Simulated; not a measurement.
Run report: TaHO₂, geometry relaxation (part 1 of 2)

TaHO₂ (slab, 4 atoms in the cell), computed with DFT PBE+D3(BJ), scalar-relativistic, plane waves, PAW, PAW set soft_1, spin-polarised.

The input holds or restrains some coordinates. Forces given for the steps count only the free coordinates. Figures and captions count atoms from 1; the log counts them from 0 in places.

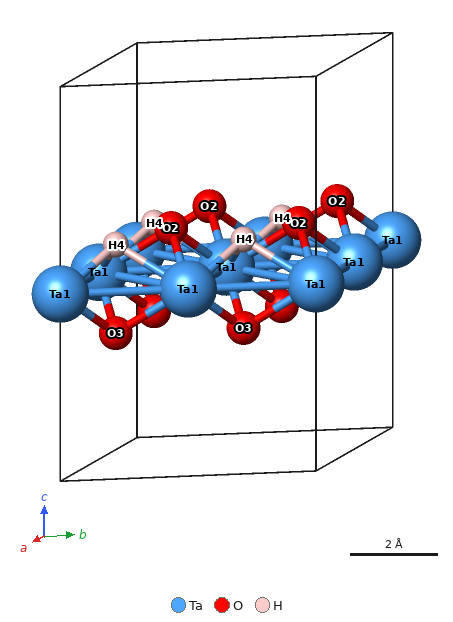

Fig. 1: The input geometry (ball-and-stick view of the 2 × 2 repeat of the cell, with the vacuum cut short, seen slightly off an axis; atoms are numbered from 1 in the order of the input). An atom can appear more than once, as a periodic image.

**Input**
```yaml
crystal:
  lattice:
    - [3.028350806, 0.0, 0.0]
    - [-1.514175403, 2.6226287296, 0.0]
    - [0.0, 0.0, 17.7525761557]
  atoms:
    - { symbol: Ta, position: [0.0, 0.0, 0.2887630524] }
    - { symbol: O, position: [0.3333333333, 0.6666666667, 0.3522066939] }
    - { symbol: O, position: [0.6666666667, 0.3333333333, 0.2253194108] }
    - { symbol: H, position: [0.6666666667, 1.3333333333, 0.3422736308], spin: 1.0 }
basis:
  ecutwfc: 420
kpoints:
  mp_grid: { grid: [9, 9, 1] }
hamiltonian:
  xc: pbe
  pseudopotentials: { kind: paw, paw: { folder: soft_1 } }
  dispersion: d3bj
scf:
  occupations: { method: gaussian, width: 0.1 }
output:
  forces: true
  eigenvalues: true
  populations: true
magnetization:
  spin_polarized: true
relax:
  adjacent_minimum: "off"
  f_tol: 0.025
  max_steps: 16
  constraints: [{ sites: [0, 1, 2] }, { sites: [3], fix: xy }]
efield:
  axis: 3
  dipole_correction: true
  ramp_width: 0.04
```

Machine: 1 thread of Arm Neoverse V2, 24 GiB of memory available, shared host.

Run as:
```bash
dft run input.yaml --threads 1 --pin off --max-ram 3072MiB --backend cpu --events-out ev --progress --plain --runs-dir out
```

**Log**
```
Engine: dft, aarch64-unknown-linux-gnu
Pseudopotentials: kind: paw
Pseudopotential: Ta, paw, valence charge 13, recommended cutoff 420 eV (normal), [file]
Pseudopotential: O, paw, valence charge 6, recommended cutoff 420 eV (normal), [file]
Pseudopotential: H, paw, valence charge 1, recommended cutoff 420 eV (normal), [file]
Functional definition: PBE
  parameter kappa = 0.804
  parameter beta = 0.06672455060314922
  exchange = pbe_x(kappa = kappa, mu = beta*pi^2/3)
  correlation = pbe_c(beta = beta)
Crystal: 4 atoms, lattice volume = 140.995 Å³
Basis set: ecut = 420 eV, 2723 PW (Γ), exchange–correlation on 48×48×240 points (8 copies of the dense FFT grid, shifted against one another)
Bands: 18, of which v1, the nominal top of the filled ones, is band 13 counted from 1 (12 counted from 0)
Symmetry: 6 space group operations
k-points: 12 of 81 (time reversal used)
Non-local potential: Ta, projectors of the file, l = 0: 3, l = 1: 2, l = 2: 2, l = 3: 1
Non-local potential: O, projectors of the file, l = 0: 2, l = 1: 2, l = 2: 1
Non-local potential: H, projectors of the file, l = 0: 2, l = 1: 1
PAW form: soft (Blöchl's): semilocal exchange-correlation on the pseudo side does not see the compensation charge
PAW one-centre angular grid: Ta, 590 points (default); XC on 64 Gauss nodes
PAW one-centre angular grid: O, 110 points (default); XC on 64 Gauss nodes
PAW one-centre angular grid: H, 110 points (default); XC on 64 Gauss nodes
Initial density: superposition of atomic densities (neutral atoms: chi_scale 0, normalization atom)
Starting moments: Σ|m| = 1 μB on 1 of 4 sites
Initial wavefunctions: pseudopotential atomic-orbital guess
Functional: x = pbe(κ = 0.804, μ = 0.2195149727645171), c = pbe(β = 0.06672455060314922)
SCF iter   1: F=—  HF=-11086.986285 eV  |F-HF|=—  |Δ(HF+E_count)|=         —  Δρ=5.15e-2 (↑4.92e-2 ↓5.15e-2)  dr2=1.44e1  dr2_m=1.98e-1  M=0.000 μB ∫|m|=0.416 μB  β_m=0.30  ethr=3.10e-3  p=-0.000 e·Å  D=-5.00e-6 V/Å  ΔV_dip=0.00 eV  dr2_dipole=1.63e-2  V_vac-E_F(+/−)=6.43/6.43 eV  ⟨swp⟩=7.7  Hψ=2683  notcnv=0
efield: sawtooth ramp at fractional position 0.7688 (placed from the atoms, in the widest stretch of the axis that holds none; the zero of the levels goes with the place), width 0.0400; the density the first Hamiltonian is built on has a dipole p = -0.000 e·Å; the dipole correction subtracts the counter field D = -5.00e-6 V/Å, which shifts the + side's vacuum level by +0.00 eV against the − side's; the planar-averaged density in the ramp window peaks in size at 2.8e-6 e/Å³
preconditioner: auto → none  [insulator: Δε(μ)=1.137 eV  Ē_g=14.272 eV  σ=0.100 eV  W_gap=1.00  n_scr=10 (ndim 8)  ℏωp=13.3 eV  f_vac=0.693  D(μ)=0.00/eV (n_scr^D=0)  ε∞_Penn≈1.9]
SCF iter   2: F=—  HF=-11084.089788 eV  |F-HF|=—  |Δ(HF+E_count)|=    2.90e0  Δρ=1.94e-2 (↑1.76e-2 ↓1.94e-2)  dr2=1.62e0  dr2_m=1.31e-1  M=0.058 μB ∫|m|=0.331 μB  β_m=0.30  ethr=3.10e-3  p=-0.048 e·Å  D=-6.13e-2 V/Å  ΔV_dip=1.09 eV  dr2_dipole=1.62e-1  V_vac-E_F(+/−)=7.05/5.96 eV  ⟨swp⟩=4.5  Hψ=1402  notcnv=0  defer=24  κ⁻¹=1.0e0(r=1)
SCF iter   3: F=—  HF=-11084.123692 eV  |F-HF|=—  |Δ(HF+E_count)|=   3.39e-2  Δρ=1.74e-2 (↑1.27e-2 ↓1.74e-2)  dr2=1.43e0  dr2_m=8.49e-2  M=0.024 μB ∫|m|=0.270 μB  β_m=0.30  ethr=3.10e-3  p=0.076 e·Å  D=9.70e-2 V/Å  ΔV_dip=-1.72 eV  dr2_dipole=1.49e-1  V_vac-E_F(+/−)=5.03/6.75 eV  ⟨swp⟩=3.1  Hψ=969  notcnv=0  defer=18  κ⁻¹=1.3e-1(r=2)
SCF iter   4: F=—  HF=-11084.023949 eV  |F-HF|=—  |Δ(HF+E_count)|=   9.97e-2  Δρ=1.06e-2 (↑7.93e-3 ↓1.06e-2)  dr2=1.49e-1  dr2_m=5.18e-2  M=0.023 μB ∫|m|=0.229 μB  β_m=0.30  ethr=3.10e-3  p=0.015 e·Å  D=1.96e-2 V/Å  ΔV_dip=-0.35 eV  dr2_dipole=5.62e-4  V_vac-E_F(+/−)=5.54/5.89 eV  ⟨swp⟩=2.6  Hψ=639  notcnv=0  defer=19  κ⁻¹=2.8e-3(r=3)
SCF iter   5: F=—  HF=-11084.052690 eV  |F-HF|=—  |Δ(HF+E_count)|=   2.87e-2  Δρ=6.39e-3 (↑6.39e-3 ↓5.67e-3)  dr2=3.58e-2  dr2_m=3.52e-2  M=0.013 μB ∫|m|=0.190 μB  β_m=0.30  ethr=5.74e-4  p=0.029 e·Å  D=3.69e-2 V/Å  ΔV_dip=-0.65 eV  dr2_dipole=2.19e-3  V_vac-E_F(+/−)=4.93/5.58 eV  ⟨swp⟩=2.3  Hψ=854  notcnv=0  defer=20  κ⁻¹=4.6e-4(r=4)
SCF iter   6: F=—  HF=-11084.072061 eV  |F-HF|=—  |Δ(HF+E_count)|=   1.94e-2  Δρ=4.51e-3 (↑4.06e-3 ↓4.51e-3)  dr2=7.11e-3  dr2_m=2.19e-2  M=0.015 μB ∫|m|=0.165 μB  β_m=0.30  ethr=1.38e-4  p=0.038 e·Å  D=4.87e-2 V/Å  ΔV_dip=-0.86 eV  dr2_dipole=2.55e-4  V_vac-E_F(+/−)=4.77/5.64 eV  ⟨swp⟩=2.0  Hψ=645  notcnv=0  defer=20  κ⁻¹=1.7e-4(r=5)
SCF iter   7: F=—  HF=-11084.086701 eV  |F-HF|=—  |Δ(HF+E_count)|=   1.46e-2  Δρ=3.34e-3 (↑3.34e-3 ↓3.32e-3)  dr2=1.96e-4  dr2_m=1.43e-2  M=0.011 μB ∫|m|=0.141 μB  β_m=0.33  ethr=2.73e-5  p=0.037 e·Å  D=4.78e-2 V/Å  ΔV_dip=-0.85 eV  dr2_dipole=1.85e-5  V_vac-E_F(+/−)=4.75/5.60 eV  ⟨swp⟩=2.3  Hψ=650  notcnv=0  defer=20
Mixer restart at iter 7: flushing history
spin-set hold released at iteration 7 (site moments contracting): the magnetisation degrees of freedom join the quasi-Newton model from the next iteration; the mixer history was flushed
SCF iter   8: F=—  HF=-11084.096619 eV  |F-HF|=—  |Δ(HF+E_count)|=   9.92e-3  Δρ=2.63e-3 (↑2.62e-3 ↓2.63e-3)  dr2=1.12e-4  dr2_m=8.87e-3  M=0.008 μB ∫|m|=0.120 μB  β_m=0.51  ethr=7.55e-7  p=0.036 e·Å  D=4.57e-2 V/Å  ΔV_dip=-0.81 eV  dr2_dipole=4.21e-6  V_vac-E_F(+/−)=4.77/5.58 eV  ⟨swp⟩=3.1  Hψ=939  notcnv=0  defer=20  κ⁻¹=1.0e0(r=1)
density mixer auto → broyden: no gap read (density of states about μ 0.63 of a free-electron gas's, 10 screened modes)
SCF iter   9: F=—  HF=-11084.111931 eV  |F-HF|=—  |Δ(HF+E_count)|=   1.53e-2  Δρ=1.12e-3 (↑7.85e-4 ↓1.12e-3)  dr2=2.89e-3  dr2_m=8.95e-4  M=0.000 μB ∫|m|=0.056 μB  β_m=0.31  ethr=4.31e-7  p=0.038 e·Å  D=4.89e-2 V/Å  ΔV_dip=-0.87 eV  dr2_dipole=3.93e-4  V_vac-E_F(+/−)=4.74/5.61 eV  ⟨swp⟩=4.3  Hψ=1164  notcnv=0  defer=20  κ⁻¹=1.1e-1(r=2)
SCF iter  10: F=—  HF=-11084.112846 eV  |F-HF|=—  |Δ(HF+E_count)|=   9.15e-4  Δρ=5.98e-4 (↑5.98e-4 ↓4.18e-4)  dr2=2.40e-4  dr2_m=3.23e-4  M=-0.003 μB ∫|m|=0.037 μB  β_m=0.33  ethr=4.31e-7  p=0.034 e·Å  D=4.39e-2 V/Å  ΔV_dip=-0.78 eV  dr2_dipole=3.52e-5  V_vac-E_F(+/−)=4.78/5.56 eV  ⟨swp⟩=3.1  Hψ=947  notcnv=0  defer=20  κ⁻¹=1.4e-2(r=3)
SCF iter  11: F=—  HF=-11084.113050 eV  |F-HF|=—  |Δ(HF+E_count)|=   2.04e-4  Δρ=4.25e-4 (↑3.89e-4 ↓4.25e-4)  dr2=7.49e-6  dr2_m=2.12e-4  M=-0.003 μB ∫|m|=0.029 μB  β_m=0.66  ethr=4.31e-7  p=0.035 e·Å  D=4.51e-2 V/Å  ΔV_dip=-0.80 eV  dr2_dipole=3.15e-7  V_vac-E_F(+/−)=4.77/5.57 eV  ⟨swp⟩=2.2  Hψ=644  notcnv=0  defer=20  κ⁻¹=2.1e-3(r=4)
SCF iter  12: F=—  HF=-11084.113385 eV  |F-HF|=—  |Δ(HF+E_count)|=   3.36e-4  Δρ=1.39e-4 (↑1.39e-4 ↓1.32e-4)  dr2=5.08e-6  dr2_m=2.31e-5  M=-0.001 μB ∫|m|=0.010 μB  β_m=0.30  ethr=2.88e-8  p=0.036 e·Å  D=4.60e-2 V/Å  ΔV_dip=-0.82 eV  dr2_dipole=1.01e-6  V_vac-E_F(+/−)=4.76/5.58 eV  ⟨swp⟩=14.8  Hψ=2998  notcnv=0  κ⁻¹=6.4e-4(r=5)
SCF iter  13: F=—  HF=-11084.113417 eV  |F-HF|=—  |Δ(HF+E_count)|=   3.18e-5  Δρ=5.40e-5 (↑5.40e-5 ↓4.69e-5)  dr2=1.08e-6  dr2_m=3.04e-6  M=0.000 μB ∫|m|=0.004 μB  β_m=0.62  ethr=1.96e-8  p=0.036 e·Å  D=4.56e-2 V/Å  ΔV_dip=-0.81 eV  dr2_dipole=9.20e-9  V_vac-E_F(+/−)=4.77/5.57 eV  ⟨swp⟩=7.8  Hψ=2206  notcnv=0  κ⁻¹=4.5e-4(r=6)
SCF iter  14: F=—  HF=-11084.113422 eV  |F-HF|=—  |Δ(HF+E_count)|=   5.34e-6  Δρ=1.82e-5 (↑1.82e-5 ↓1.62e-5)  dr2=2.35e-7  dr2_m=3.47e-7  M=0.000 μB ∫|m|=0.001 μB  β_m=0.43  ethr=4.17e-9  p=0.035 e·Å  D=4.55e-2 V/Å  ΔV_dip=-0.81 eV  dr2_dipole=2.07e-8  V_vac-E_F(+/−)=4.77/5.57 eV  ⟨swp⟩=6.1  Hψ=1836  notcnv=0  κ⁻¹=1.9e-5(r=7)
SCF iter  15: F=—  HF=-11084.113425 eV  |F-HF|=—  |Δ(HF+E_count)|=   2.39e-6  Δρ=4.58e-6 (↑4.58e-6 ↓4.07e-6)  dr2=1.06e-8  dr2_m=2.17e-8  M=0.000 μB ∫|m|=0.000 μB  β_m=0.97  ethr=9.04e-10  p=0.035 e·Å  D=4.55e-2 V/Å  ΔV_dip=-0.81 eV  dr2_dipole=3.24e-10  V_vac-E_F(+/−)=4.77/5.57 eV  ⟨swp⟩=5.5  Hψ=1552  notcnv=0  κ⁻¹=2.5e-7(r=8)
SCF iter  16: F=-11084.113426 eV  HF=-11084.113426 eV  |F-HF|=2.16e-8  |Δ(HF+E_count)|=   8.98e-7  Δρ=1.83e-6 (↑1.47e-6 ↓1.83e-6)  dr2=5.92e-9  dr2_m=2.82e-9  M=0.000 μB ∫|m|=0.000 μB  ethr=4.08e-11  p=0.035 e·Å  D=4.55e-2 V/Å  ΔV_dip=-0.81 eV  dr2_dipole=6.28e-10  V_vac-E_F(+/−)=4.77/5.57 eV  ⟨swp⟩=4.4  Hψ=1442  notcnv=0
WARN: the starting moments were not kept: the SCF closed with an absolute magnetisation of 7.2e-5 μB, where they sum to 1 μB in size (1 site). That is at most 0.1 of that sum. Measured as dr2_m measures the in/out step, that magnetisation stands 2.6e-9 eV from none, at or under the dr2_threshold of 1.6e-5 eV: it is no larger than a step whose dr2_m would equal this threshold. The system may hold no moment; this SCF shows only that its start led to no more than that. To try another start: raise the starting moments (crystal.atoms[].spin, magnetization.per_species, magnetization.initial_magnetization, or on a non-collinear deck that types none of these the spinor_matrix: blocks that start its atoms; where the total moment is fixed, keep their sum and leave initial_magnetization as it is; typed ones take the place of any that the run laid by itself, positive ones on a crystal's lanthanoids without a Hubbard term where scf.initial_density.shell_occupations: [] is typed) or, if the notice of its spin-set hold's release reads "site moments contracting" or "site moments show no strong build", lengthen the hold (scf.mixing.spin_hold: { on: { confirm: 4 } }). Each may lead to a state that holds a moment. A second SCF, from the converged charge density, with the starting moments and any scf.initial_density.shell_occupations laid on it anew, would have followed, and was not run: the deck does not ask for one (magnetization.retry_lost_moments is false, the default). To let it run, set magnetization.retry_lost_moments: true and run the deck again, where that key's refused combinations let it; where memory then withholds it, that run's warning says so.
SCF 1 converged in 16 iterations: F = -11084.113426 eV  dr2 = 5.92e-9
  greatest PAW one-centre occupation: 0.999 electrons in one spin orbital (limit 2), on the Ta atom at site 0 (counted from 0), in its partial waves of l = 0
relax step   1: F+E_penalty+E_count = -11084.11342569 eV  Δ(F+E_penalty+E_count) = +0.000e0 eV  max|allowed force component| = 5.667e-1 eV/Å  Δτ_max = 0.0000 Å  (16 SCF iters, dr2 threshold 1.56e-5 eV, accepted)
Initial density: handed on by an earlier stage of this run
Starting moments: Σ|m| = 1 μB on 1 of 4 sites; this step starts from the density that it was given
Initial wavefunctions: those handed on with the density
iter 1 solved again at ethr=1.02e-4 eV; its pass at ethr=3.10e-3 eV (dr2=2.65e-2 eV) is discarded
SCF iter   1: F=—  HF=-11084.045352 eV  |F-HF|=—  |Δ(HF+E_count)|=         —  Δρ=7.56e-3 (↑3.32e-3 ↓7.56e-3)  dr2=2.52e-2  dr2_m=3.36e-2  M=0.011 μB ∫|m|=0.060 μB  β_m=0.30  ethr=1.02e-4  p=0.035 e·Å  D=4.55e-2 V/Å  ΔV_dip=-0.81 eV  dr2_dipole=3.56e-4  V_vac-E_F(+/−)=4.98/5.79 eV  ⟨swp⟩=2.0  Hψ=2037  notcnv=0  defer=18
efield: sawtooth ramp at fractional position 0.7688 (handed on by an earlier solve), width 0.0400; the density the first Hamiltonian is built on has a dipole p = 0.035 e·Å; the dipole correction subtracts the counter field D = 4.55e-2 V/Å, which shifts the + side's vacuum level by -0.81 eV against the − side's; the planar-averaged density in the ramp window peaks in size at 1.0e-6 e/Å³
preconditioner: auto → LDOS  [metal: Δε(μ)=0.060 eV  Ē_g=12.293 eV  σ=0.100 eV  W_gap=0.33  n_scr=10 (ndim 8)  ℏωp=13.3 eV  f_vac=0.719  D(μ)=0.38/eV (n_scr^D=2)]
spin=Collinear: LDOS preconditioning applied to the charge; magnetization (m = ρ↑ − ρ↓) channel mixes plain (no charge-response kernel on spin).
SCF iter   2: F=—  HF=-11084.086029 eV  |F-HF|=—  |Δ(HF+E_count)|=   4.07e-2  Δρ=5.54e-3 (↑2.51e-3 ↓5.54e-3)  dr2=1.04e-2  dr2_m=1.91e-2  M=0.009 μB ∫|m|=0.047 μB  β_m=0.65  ethr=9.71e-5  p=0.032 e·Å  D=4.17e-2 V/Å  ΔV_dip=-0.74 eV  dr2_dipole=7.61e-5  V_vac-E_F(+/−)=5.02/5.76 eV  ⟨swp⟩=2.0  Hψ=640  notcnv=0  defer=18
density mixer auto → msr1: a metal under ldos (density of states about μ 0.53 of a free-electron gas's, 10 screened modes)
SCF iter   3: F=—  HF=-11084.136523 eV  |F-HF|=—  |Δ(HF+E_count)|=   5.05e-2  Δρ=7.14e-4 (↑5.96e-4 ↓7.14e-4)  dr2=1.02e-3  dr2_m=2.99e-4  M=0.002 μB ∫|m|=0.010 μB  β_m=0.62  ethr=4.01e-5  p=0.030 e·Å  D=3.88e-2 V/Å  ΔV_dip=-0.69 eV  dr2_dipole=4.09e-5  V_vac-E_F(+/−)=5.11/5.80 eV  ⟨swp⟩=3.0  Hψ=826  notcnv=0  defer=18
SCF iter   4: F=—  HF=-11084.137136 eV  |F-HF|=—  |Δ(HF+E_count)|=   6.13e-4  Δρ=2.31e-4 (↑2.31e-4 ↓1.68e-4)  dr2=8.32e-5  dr2_m=3.60e-5  M=0.001 μB ∫|m|=0.005 μB  β_m=0.70  ethr=3.93e-6  p=0.029 e·Å  D=3.68e-2 V/Å  ΔV_dip=-0.65 eV  dr2_dipole=2.77e-6  V_vac-E_F(+/−)=5.12/5.77 eV  ⟨swp⟩=2.3  Hψ=717  notcnv=0  defer=19
iter 5 did not close the SCF: its close was put off for a magnetic moment that had not settled (scf_convergence_deferred on its scf_iter line)
SCF iter   5: F=-11084.137218 eV  HF=-11084.137215 eV  |F-HF|=3.09e-6  |Δ(HF+E_count)|=   7.89e-5  Δρ=8.39e-5 (↑8.39e-5 ↓5.50e-5)  dr2=9.70e-6  dr2_m=5.40e-6  M=0.001 μB ∫|m|=0.002 μB  β_m=0.72  ethr=7.72e-8  p=0.029 e·Å  D=3.74e-2 V/Å  ΔV_dip=-0.66 eV  dr2_dipole=2.84e-7  V_vac-E_F(+/−)=5.10/5.77 eV  ⟨swp⟩=12.7  Hψ=2714  notcnv=0
iter 6 did not close the SCF: its close was put off for a magnetic moment that had not settled (scf_convergence_deferred on its scf_iter line)
SCF iter   6: F=-11084.137227 eV  HF=-11084.137226 eV  |F-HF|=8.38e-7  |Δ(HF+E_count)|=   1.12e-5  Δρ=2.64e-5 (↑2.51e-5 ↓2.64e-5)  dr2=5.07e-7  dr2_m=7.02e-7  M=0.000 μB ∫|m|=0.001 μB  β_m=0.78  ethr=3.73e-8  p=0.029 e·Å  D=3.72e-2 V/Å  ΔV_dip=-0.66 eV  dr2_dipole=1.58e-8  V_vac-E_F(+/−)=5.11/5.77 eV  ⟨swp⟩=5.2  Hψ=2102  notcnv=0
iter 7 did not close the SCF: its close was put off for a magnetic moment that had not settled (scf_convergence_deferred on its scf_iter line)
SCF iter   7: F=-11084.137228 eV  HF=-11084.137228 eV  |F-HF|=1.20e-7  |Δ(HF+E_count)|=   1.44e-6  Δρ=8.58e-6 (↑8.58e-6 ↓7.22e-6)  dr2=2.38e-7  dr2_m=5.15e-8  M=0.000 μB ∫|m|=0.000 μB  β_m=0.72  ethr=1.95e-9  p=0.029 e·Å  D=3.74e-2 V/Å  ΔV_dip=-0.66 eV  dr2_dipole=3.75e-8  V_vac-E_F(+/−)=5.11/5.77 eV  ⟨swp⟩=3.6  Hψ=1755  notcnv=0
iter 8 did not close the SCF: its close was put off for a magnetic moment that had not settled (scf_convergence_deferred on its scf_iter line)
SCF iter   8: F=-11084.137228 eV  HF=-11084.137228 eV  |F-HF|=1.39e-8  |Δ(HF+E_count)|=   8.22e-8  Δρ=3.39e-6 (↑2.44e-6 ↓3.39e-6)  dr2=1.33e-8  dr2_m=9.77e-9  M=0.000 μB ∫|m|=0.000 μB  β_m=0.79  ethr=9.14e-10  p=0.029 e·Å  D=3.73e-2 V/Å  ΔV_dip=-0.66 eV  dr2_dipole=1.53e-9  V_vac-E_F(+/−)=5.11/5.77 eV  ⟨swp⟩=1.8  Hψ=1351  notcnv=0
SCF iter   9: F=-11084.137228 eV  HF=-11084.137228 eV  |F-HF|=1.92e-9  |Δ(HF+E_count)|=   2.83e-8  Δρ=1.34e-6 (↑1.13e-6 ↓1.34e-6)  dr2=1.19e-9  dr2_m=1.72e-9  M=0.000 μB ∫|m|=0.000 μB  ethr=5.13e-11  p=0.029 e·Å  D=3.73e-2 V/Å  ΔV_dip=-0.66 eV  dr2_dipole=1.21e-11  V_vac-E_F(+/−)=5.11/5.77 eV  ⟨swp⟩=1.6  Hψ=1437  notcnv=0
the starting moments were not kept: the SCF closed with an absolute magnetisation of 7.4e-5 μB, where they sum to 1 μB in size (1 site). That is at most 0.1 of that sum. Measured as dr2_m measures the in/out step, that magnetisation stands 1.3e-9 eV from none, at or under the dr2_threshold of 2.0e-5 eV: it is no larger than a step whose dr2_m would equal this threshold.
SCF 2 converged in 9 iterations: F = -11084.137228 eV  dr2 = 1.19e-9
```

Timing: the PBE+D3(BJ) relaxation behind this (4 atoms in its input) took 34 s (wall time) on one thread of Arm Neoverse V2. The machine was shared, so the time is rough. The program was a development build.
